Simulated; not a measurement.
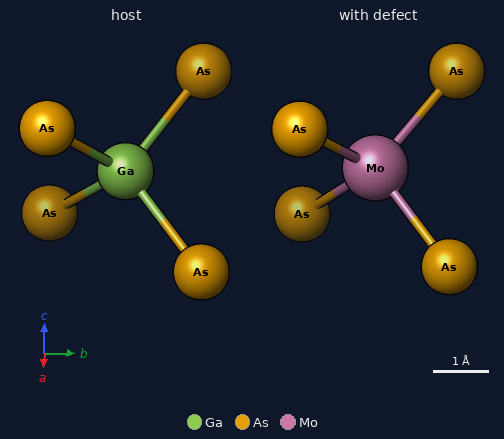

Left: perfect GaAs. Right: the same region with one point defect, after relaxing the atoms in a supercell of 64 sites. Style: ball-and-stick. Shown: the atoms within 3.3 Å of one point, from a free direction.

Level of theory: DFT, PBEsol, PAW, plane waves. Settings: plane-wave cutoff 420 eV; k-point mesh 1 × 1 × 1; mesh shifted by (0.25, 0.25, 0.25); collinear spin. Fermi-Dirac smearing of 0.01 eV. A uniform background neutralises the charged cell. The axes drawn are those of the host's conventional cell.

**What kind of defect was made?**

A gallium atom is replaced by molybdenum.

The charge state of the cell is +2.

**What does the relaxation do around it?**

In the host the Ga atom has 4 As at 2.45 Å; the Mo atom ends with 4 As at 2.40 to 2.44 Å. Of the host's atoms, an arsenic atom moves furthest from its site, by 0.13 Å. The Mo atom itself moves 0.08 Å from where it was put. The cell's net moment is 1.00 μB.

Limits of the set-up: the cell is charged, on a uniform background, and energies carry no finite-size correction.

Run time: a run of the PBEsol relaxation behind this (64 atoms in its input) needed 11 s of wall time on one NVIDIA GB200 GPU, with 8 threads of Arm Neoverse V2. The machine was shared with other jobs. The program was a development build.
